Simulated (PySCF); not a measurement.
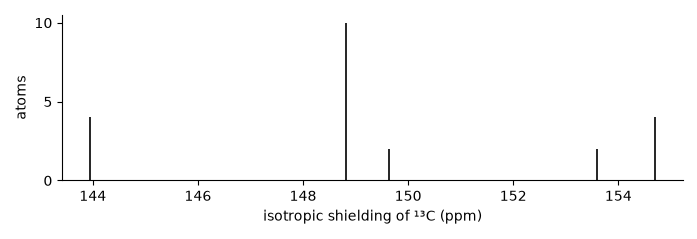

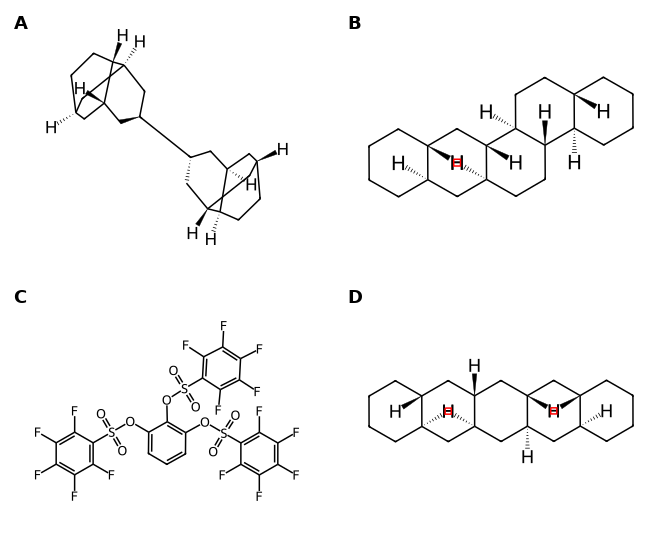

The sticks are computed shieldings of one of the molecules, for one fixed geometry (GFN2-xTB) without averaging over rotations. Low shielding means a high chemical shift. Method: GIAO KT3/pcSseg-1 NMR shielding, non-relativistic, gas phase (PySCF 2.14.0).

Which molecule gives this pattern?

Answer. A, `C1C[C@@H]2[C@@H]3C[C@H]1C[C@H]2C[C@H]([C@@H]1C[C@H]2C[C@@H]4CC[C@H]2[C@@H](C4)C1)C3`. Its 22 C atoms give lines at 144.0 (4 atoms), 148.8 (10 atoms), 149.6 (2 atoms), 153.6 (2 atoms), 154.7 (4 atoms) ppm.

Run times: 4 timed runs behind this (KT3/pcSseg-1 NMR shielding; inputs of 54 to 58 atoms) needed 37 to 85 s of wall time each, on 2 to 4 threads of Arm Neoverse N1 or Arm Neoverse V1. The hosts were shared with other jobs.
